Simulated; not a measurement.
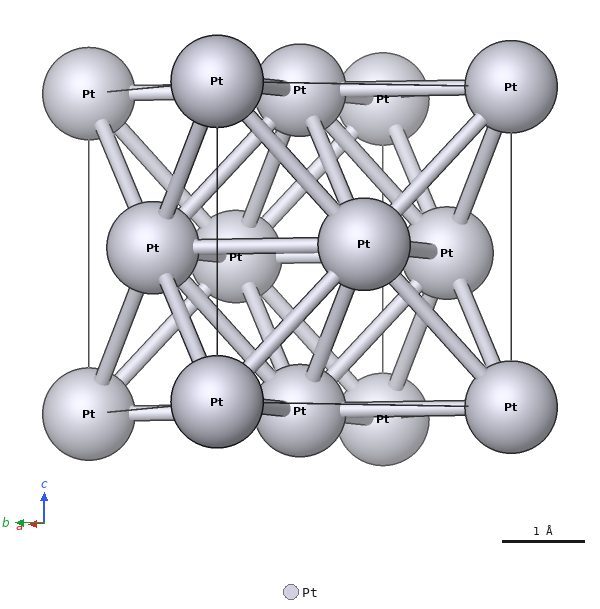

The input geometry (ball-and-stick view of the cell 4 times as large as that of the calculation, set on its symmetry axes, seen at an oblique angle). Near neighbours in the crystal (not all of them lie inside the picture): Pt has 12 Pt at 2.77 Å.

**Geometry relaxation, with input and output: Pt**

- system: Pt (Fm-3m, 1 atom in the cell)
- method: DFT, LDA, PAW with the program's default frozen-core files, scalar-relativistic, no spin polarisation

The structure was built on a prototype by a generator; it need not be a known phase. It belongs to a series of runs on one base structure; here: bulk cell relaxed.

Input
```yaml
crystal:
  lattice:
    - [0.0, 1.9613408845, 1.9613408845]
    - [1.9613408845, 0.0, 1.9613408845]
    - [1.9613408845, 1.9613408845, 0.0]
  atoms:
    - { symbol: Pt, position: [0.0, 0.0, 0.0] }
kpoints:
  mp_grid: { grid: [19, 19, 19] }
scf:
  occupations: { method: fermi_dirac, width: 0.1 }
hamiltonian:
  xc: lda
  pseudopotentials: { kind: paw }
output:
  forces: true
  stress: true
relax:
  f_tol: 0.005
  max_steps: 40
  cell: {}
```

Machine: 2 threads of Intel Xeon (Sapphire Rapids), 32 GiB of memory available, shared host.

Run as:
```bash
dft run input.yaml --threads 2 --pin off --max-ram 4096MiB --backend cpu --events-out ev --progress --plain --runs-dir out
```

Log
```
Engine: dft, x86_64-unknown-linux-gnu
Pseudopotentials: kind: paw
Pseudopotential: Pt, paw, valence charge 18, recommended cutoff 420 eV (normal), Pt.paw
Functional definition: SPW92
  exchange = slater_x
  correlation = pw_c
Crystal: 1 atoms, lattice volume = 15.090 Å³
Basis set: ecut = 420 eV, 283 PW (Γ)
Bands: 13, of which v1, the nominal top of the filled ones, is band 9 counted from 1 (8 counted from 0)
Symmetry: 48 space group operations
Space group: Fm-3m (ITA 225), of the structure as read, at distance tolerance 2.5e-5 Å
k-points: 220 of 6859
Non-local potential: Pt, projectors of the file, l = 0: 3, l = 1: 2, l = 2: 2, l = 3: 1
PAW form: soft (Blöchl's): semilocal exchange-correlation on the pseudo side does not see the compensation charge
PAW frozen core: Pt, regenerated for the run's functional, and the local potential with it (the file was generated under x = pbe(κ = 0.804, μ = 0.2195149727645171), c = pbe(β = 0.06672455060314922))
PAW one-centre angular grid: Pt, 590 points (default); XC on 64 Gauss nodes
Initial density: superposition of atomic densities (neutral atoms: chi_scale 0, normalization atom), corrected by the library's trained network
Initial wavefunctions: pseudopotential atomic-orbital guess
Functional: x = slater, c = lda
SCF iter   1: F=—  HF=-12245.012813 eV  |F-HF|=—  |Δ(HF+E_count)|=         —  Δρ=6.71e-3  dr2=2.89e-3  ethr=1.77e-3  ⟨swp⟩=5.0  Hψ=16053  notcnv=0
preconditioner: auto → none  [metal: Δε(μ)=0.008 eV  Ē_g=14.206 eV  σ=0.100 eV  W_gap=0.02  n_scr=8 (ndim 8)  ℏωp=30.2 eV  f_vac=0.000  D(μ)=1.72/eV (n_scr^D=26)  sad-step TF]
SCF iter   2: F=—  HF=-12245.011860 eV  |F-HF|=—  |Δ(HF+E_count)|=   9.53e-4  Δρ=3.38e-3  dr2=5.90e-4  ethr=1.61e-5  ⟨swp⟩=1.4  Hψ=4886  notcnv=0
SCF iter   3: F=—  HF=-12245.011729 eV  |F-HF|=—  |Δ(HF+E_count)|=   1.32e-4  Δρ=2.67e-4  dr2=1.94e-6  ethr=3.28e-6  ⟨swp⟩=2.4  Hψ=3839  notcnv=0
SCF iter   4: F=—  HF=-12245.011730 eV  |F-HF|=—  |Δ(HF+E_count)|=   1.44e-6  Δρ=3.32e-5  dr2=5.88e-8  ethr=1.08e-8  ⟨swp⟩=2.3  Hψ=4711  notcnv=0
iter 5 did not close the SCF: its close was put off for the readings that it lacked (scf_convergence_deferred on its scf_iter line)
SCF iter   5: F=-12245.011730 eV  HF=-12245.011730 eV  |F-HF|=2.64e-10  |Δ(HF+E_count)|=   1.23e-7  Δρ=3.42e-6  dr2=5.06e-10  ethr=3.27e-10  ⟨swp⟩=2.8  Hψ=4782  notcnv=0
SCF iter   6: F=-12245.011730 eV  HF=-12245.011730 eV  |F-HF|=9.09e-12  |Δ(HF+E_count)|=  2.13e-10  Δρ=5.02e-7  dr2=1.78e-11  ethr=2.81e-12  ⟨swp⟩=1.0  Hψ=8647  notcnv=0
SCF 1 converged in 6 iterations: F = -12245.011730 eV  dr2 = 1.78e-11
  greatest PAW one-centre occupation: 1.000 electrons in one spin orbital (limit 2), on the Pt atom at site 0 (counted from 0), in its partial waves of l = 0
relax step   1: F+E_penalty+E_count = -12245.01173021 eV  Δ(F+E_penalty+E_count) = +0.000e0 eV  max|allowed force component| = 0.000e0 eV/Å  Δτ_max = 0.0000 Å  P = -6.066 GPa  Ω = 15.090 Å³  (6 SCF iters, dr2 threshold 1.00e-7 eV, accepted)
Crystal: 1 atoms, lattice volume = 14.206 Å³
Initial density: handed on by an earlier stage of this run
Initial wavefunctions: those handed on with the density
iter 1 solved again at ethr=7.19e-6 eV; its pass at ethr=3.10e-3 eV (dr2=1.29e-3 eV) is discarded
SCF iter   1: F=—  HF=-12244.995607 eV  |F-HF|=—  |Δ(HF+E_count)|=         —  Δρ=4.35e-3  dr2=1.28e-3  ethr=7.19e-6  ⟨swp⟩=1.0  Hψ=19841  notcnv=0
preconditioner: auto → none  [metal: Δε(μ)=0.006 eV  Ē_g=14.896 eV  σ=0.100 eV  W_gap=0.02  n_scr=8 (ndim 8)  ℏωp=31.2 eV  f_vac=0.000  D(μ)=1.58/eV (n_scr^D=14)]
SCF iter   2: F=—  HF=-12244.995362 eV  |F-HF|=—  |Δ(HF+E_count)|=   2.45e-4  Δρ=2.04e-3  dr2=1.79e-4  ethr=7.09e-6  ⟨swp⟩=2.4  Hψ=3849  notcnv=0
SCF iter   3: F=—  HF=-12244.995354 eV  |F-HF|=—  |Δ(HF+E_count)|=   8.08e-6  Δρ=5.38e-4  dr2=2.21e-5  ethr=9.94e-7  ⟨swp⟩=2.4  Hψ=4979  notcnv=0
SCF iter   4: F=—  HF=-12244.995353 eV  |F-HF|=—  |Δ(HF+E_count)|=   1.25e-6  Δρ=5.15e-5  dr2=1.05e-7  ethr=1.23e-7  ⟨swp⟩=2.2  Hψ=3795  notcnv=0
SCF iter   5: F=-12244.995353 eV  HF=-12244.995353 eV  |F-HF|=5.49e-10  |Δ(HF+E_count)|=   5.76e-8  Δρ=4.10e-6  dr2=6.58e-10  ethr=5.56e-10  ⟨swp⟩=3.9  Hψ=8404  notcnv=0
SCF 2 converged in 5 iterations: F = -12244.995353 eV  dr2 = 6.58e-10
relax step   2: F+E_penalty+E_count = -12244.99535271 eV  Δ(F+E_penalty+E_count) = +1.638e-2 eV  max|allowed force component| = 0.000e0 eV/Å  Δτ_max = 0.0000 Å  P = +13.321 GPa  Ω = 14.206 Å³  energy of the carried Pulay correction = +2.665e-4 eV  (5 SCF iters, dr2 threshold 1.00e-7 eV, rejected (line search))
Crystal: 1 atoms, lattice volume = 14.802 Å³
iter 1 solved again at ethr=2.51e-6 eV; its pass at ethr=3.10e-3 eV (dr2=4.52e-4 eV) is discarded
SCF iter   1: F=—  HF=-12245.017961 eV  |F-HF|=—  |Δ(HF+E_count)|=         —  Δρ=2.93e-3  dr2=5.94e-4  ethr=2.51e-6  ⟨swp⟩=2.1  Hψ=21027  notcnv=0
preconditioner: auto → none  [metal: Δε(μ)=0.009 eV  Ē_g=14.447 eV  σ=0.100 eV  W_gap=0.02  n_scr=8 (ndim 8)  ℏωp=30.5 eV  f_vac=0.000  D(μ)=1.68/eV (n_scr^D=14)]
SCF iter   2: F=—  HF=-12245.017856 eV  |F-HF|=—  |Δ(HF+E_count)|=   1.05e-4  Δρ=1.41e-3  dr2=9.16e-5  ethr=2.51e-6  ⟨swp⟩=2.2  Hψ=3736  notcnv=0
SCF iter   3: F=—  HF=-12245.017852 eV  |F-HF|=—  |Δ(HF+E_count)|=   3.85e-6  Δρ=3.70e-4  dr2=1.40e-5  ethr=5.09e-7  ⟨swp⟩=2.4  Hψ=4853  notcnv=0
SCF iter   4: F=—  HF=-12245.017850 eV  |F-HF|=—  |Δ(HF+E_count)|=   1.73e-6  Δρ=3.83e-5  dr2=4.98e-8  ethr=7.79e-8  ⟨swp⟩=2.1  Hψ=3883  notcnv=0
SCF iter   5: F=—  HF=-12245.017850 eV  |F-HF|=—  |Δ(HF+E_count)|=   9.34e-7  Δρ=1.94e-6  dr2=4.90e-10  ethr=2.77e-10  ⟨swp⟩=2.1  Hψ=3807  notcnv=0
SCF iter   6: F=-12245.017850 eV  HF=-12245.017850 eV  |F-HF|=9.09e-12  |Δ(HF+E_count)|=  1.13e-10  Δρ=2.70e-7  dr2=8.56e-12  ethr=1.00e-12  ⟨swp⟩=4.0  Hψ=13293  notcnv=0
SCF 3 converged in 6 iterations: F = -12245.017850 eV  dr2 = 8.56e-12
relax step   3: F+E_penalty+E_count = -12245.01784952 eV  Δ(F+E_penalty+E_count) = -6.119e-3 eV  max|allowed force component| = 0.000e0 eV/Å  Δτ_max = 0.0000 Å  P = -0.532 GPa  Ω = 14.802 Å³  energy of the carried Pulay correction = +8.514e-5 eV  (6 SCF iters, accepted)
Crystal: 1 atoms, lattice volume = 14.775 Å³
iter 1 solved again at ethr=6.50e-9 eV; its pass at ethr=3.10e-3 eV (dr2=1.17e-6 eV) is discarded
SCF iter   1: F=—  HF=-12245.017901 eV  |F-HF|=—  |Δ(HF+E_count)|=         —  Δρ=1.32e-4  dr2=1.34e-6  ethr=6.50e-9  ⟨swp⟩=2.0  Hψ=18247  notcnv=0
preconditioner: auto → none  [metal: Δε(μ)=0.009 eV  Ē_g=14.462 eV  σ=0.100 eV  W_gap=0.02  n_scr=8 (ndim 8)  ℏωp=30.5 eV  f_vac=0.000  D(μ)=1.67/eV (n_scr^D=14)]
SCF iter   2: F=—  HF=-12245.017901 eV  |F-HF|=—  |Δ(HF+E_count)|=   2.80e-7  Δρ=6.32e-5  dr2=1.86e-7  ethr=6.50e-9  ⟨swp⟩=2.1  Hψ=3805  notcnv=0
SCF iter   3: F=-12245.017901 eV  HF=-12245.017901 eV  |F-HF|=6.03e-9  |Δ(HF+E_count)|=   1.60e-8  Δρ=1.95e-5  dr2=2.46e-8  ethr=5.56e-10  ⟨swp⟩=4.0  Hψ=8556  notcnv=0
SCF 4 converged in 3 iterations: F = -12245.017901 eV  dr2 = 2.46e-8
relax step   4: F+E_penalty+E_count = -12245.01790061 eV  Δ(F+E_penalty+E_count) = -5.109e-5 eV  max|allowed force component| = 0.000e0 eV/Å  Δτ_max = 0.0000 Å  P = +0.026 GPa  Ω = 14.775 Å³  energy of the carried Pulay correction = +9.324e-5 eV  (3 SCF iters, dr2 threshold 1.00e-7 eV, accepted)
Initial wavefunctions: pseudopotential atomic-orbital guess (no wavefunctions were taken with the density)
iter 1 solved again at ethr=3.14e-8 eV; its pass at ethr=3.10e-3 eV (dr2=5.65e-6 eV) is discarded
SCF iter   1: F=—  HF=-12245.017806 eV  |F-HF|=—  |Δ(HF+E_count)|=         —  Δρ=4.61e-5  dr2=6.76e-8  ethr=3.14e-8  ⟨swp⟩=2.8  Hψ=22920  notcnv=0
SCF iter   2: F=—  HF=-12245.017808 eV  |F-HF|=—  |Δ(HF+E_count)|=   1.50e-6  Δρ=2.07e-5  dr2=1.24e-8  ethr=3.76e-10  ⟨swp⟩=1.4  Hψ=3226  notcnv=0
SCF iter   3: F=—  HF=-12245.017808 eV  |F-HF|=—  |Δ(HF+E_count)|=   1.96e-9  Δρ=1.77e-6  dr2=3.00e-10  ethr=6.89e-11  ⟨swp⟩=3.0  Hψ=4795  notcnv=0
SCF iter   4: F=-12245.017808 eV  HF=-12245.017808 eV  |F-HF|=1.09e-11  |Δ(HF+E_count)|=  1.00e-10  Δρ=6.22e-7  dr2=8.75e-12  ethr=1.00e-12  ⟨swp⟩=4.0  Hψ=13185  notcnv=0
SCF 5 converged in 4 iterations: F = -12245.017808 eV  dr2 = 8.75e-12
relax step   5: F+E_penalty+E_count = -12245.01780794 eV  Δ(F+E_penalty+E_count) = +9.266e-5 eV  max|allowed force component| = 0.000e0 eV/Å  Δτ_max = 0.0000 Å  P = +0.029 GPa  Ω = 14.775 Å³  stress off target by 2.89e-2 GPa  SCF on the basis re-selected at this cell (its energy is not comparable with the rows above)  (4 SCF iters)
```

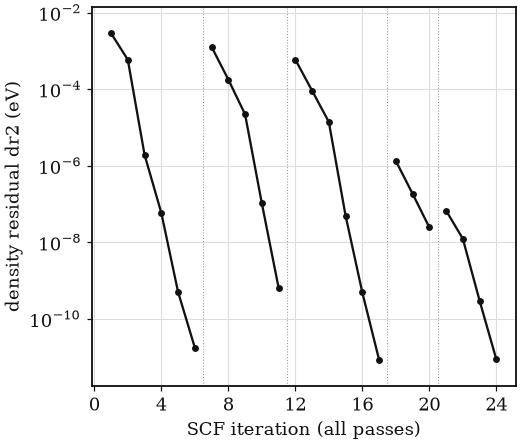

Convergence of the self-consistent field: density residual dr2 against the SCF iteration. The dotted lines part the SCF passes of the relaxation: geometry steps, rejected trials and re-solves on a re-selected basis. The 5 passes take 3 to 6 iterations each, 24 in all.

```
basis re-selected at this cell: Δ(F+E_penalty+E_count) = +9.266e-5 eV, ΔP = +0.003 GPa vs the last step (what re-selecting the basis moved, of the pressure what is left beyond the Pulay correction that the steps carried, after the strain that the cell walked since its last selection, with what the two solves' SCF thresholds leave and, on support functions, any second-order correction that the steps lacked; it is no measure of the basis error at this ecutwfc). This SCF's stress stands 2.89e-2 GPa from its target on what of the cell is left free (relax.cell.stress_tol is 5.00e-2 GPa) and its largest allowed force component is 0.00e0 eV/Å (relax.f_tol is 5.00e-3 eV/Å): within both
SCF converged after 4 iterations
Free energy (F): -12245.017808 eV
Harris-Foulkes:  -12245.017808 eV  (|F-HF|=1.09e-11)
Internal energy: -12244.964985 eV  (E = F + TS)
E sigma→0 (E₀):  -12244.991396 eV
Entropy (-TS):   -0.052823 eV (-52.823 meV/atom)
Fermi energy:    23.686512 eV
--- Per-component energies (eV) ---
  E_band       = -125.619963
  E_kinetic    = 639.286863
  E_local      = -1440.991858  (includes V_loc(G=0)·N_el)
  E_nonlocal   = 206.874523
  E_hartree    = 533.739143
  E_xc         = -260.882870
  E_vxc        = -303.383603  (∫ρ·V_xc dr)
  E_paw        = -9177.676610  (= ΣΔE_a)
  E_vpaw       = -294.884244  (= ΣTr[D̂ρ^β])
  E_aug_tail   = 0.000161  (compensation charges beyond the density's cutoff)
  E_ewald      = -2745.778206
  E_core_change = 0.463869  (= ΣΔE_core)
  E_smearing   = -0.052823  (= −TS)
  E_closure    = -0.000000  (closes the sum)
  Σ components = -12245.017808   (vs F -12245.017808, Δ=0.00e0)
--- Forces (eV/Å), atoms counted from 1 ---
  atom   1  Pt    -0.00000000     0.00000000     0.00000000
  max |Σ_I F_I| component: 8.22e-32 eV/Å
--- Stress (GPa, compression-positive) ---
        0.028918       0.000000      -0.000000
        0.000000       0.028918      -0.000000
        0.000000      -0.000000       0.028918
  P = ⅓ Tr σ = 0.0289 GPa (0.289 kbar)
--- Relaxed structure (4 steps of the walk, 3 accepted, 1 SCFs on fresh bases) ---
  F+E_penalty+E_count = -12245.01780794 eV   max|allowed force component| = 0.000e0 eV/Å   (the final SCF, on the basis selected at the relaxed cell)
  cell:  # Å, volume = 14.7748 Å³
    - [-1.019074406579118e-34, 1.947590468729901, 1.947590468729901]
    - [1.9475904687299008, -4.585834829606032e-34, 1.947590468729901]
    - [1.9475904687299008, 1.947590468729901, -4.076297626316471e-34]
  atoms:
    - { symbol: Pt, position: [0.0, 0.0, 0.0] }
```

Trajectory as extended XYZ (Å, eV, eV/Å), 5 frames, from step=1 to step=5
```
1
Lattice="0.0000 1.9613 1.9613 1.9613 0.0000 1.9613 1.9613 1.9613 0.0000" Properties=species:S:1:pos:R:3:forces:R:3 step=1 energy=-12245.01173 pressure_GPa=-6.07
Pt    0.0000    0.0000    0.0000    0.0000   0.0000   0.0000
1
Lattice="0.0000 1.9223 1.9223 1.9223 0.0000 1.9223 1.9223 1.9223 0.0000" Properties=species:S:1:pos:R:3:forces:R:3 step=2 energy=-12244.99535 pressure_GPa=13.32 accepted=F
Pt    0.0000    0.0000    0.0000    0.0000   0.0000   0.0000
1
Lattice="0.0000 1.9488 1.9488 1.9488 0.0000 1.9488 1.9488 1.9488 0.0000" Properties=species:S:1:pos:R:3:forces:R:3 step=3 energy=-12245.01785 pressure_GPa=-0.53
Pt    0.0000    0.0000    0.0000    0.0000   0.0000   0.0000
1
Lattice="0.0000 1.9476 1.9476 1.9476 0.0000 1.9476 1.9476 1.9476 0.0000" Properties=species:S:1:pos:R:3:forces:R:3 step=4 energy=-12245.01790 pressure_GPa=0.03
Pt    0.0000    0.0000    0.0000    0.0000   0.0000   0.0000
1
Lattice="0.0000 1.9476 1.9476 1.9476 0.0000 1.9476 1.9476 1.9476 0.0000" Properties=species:S:1:pos:R:3:forces:R:3 step=5 energy=-12245.01781 pressure_GPa=0.03
Pt    0.0000    0.0000    0.0000    0.0000   0.0000   0.0000
```

Summary

```json
{"quantity": "outcome", "value": "converged"}
{"quantity": "space group (tolerance 0.01 Å)", "value": "Fm-3m (225)"}
{"quantity": "electrons treated", "value": "18"}
{"quantity": "free energy", "value": "−12245.0178 eV"}
{"quantity": "Fermi energy", "value": "23.687 eV"}
{"quantity": "pressure", "value": "0.03 GPa"}
{"quantity": "final volume", "value": "14.77 Å³"}
{"quantity": "largest force (length of the vector) at the end", "value": "under 0.001 eV/Å"}
{"quantity": "final cell", "value": "a = 2.754 Å, b = 2.754 Å, c = 2.754 Å, α = 60.00°, β = 60.00°, γ = 60.00°"}
{"quantity": "wall time", "value": "4.2 s (CPU time 7.7 s)"}
{"quantity": "peak memory", "value": "0.38 GiB"}
```

Notes

Spin–orbit coupling is left out, which matters for Pt.
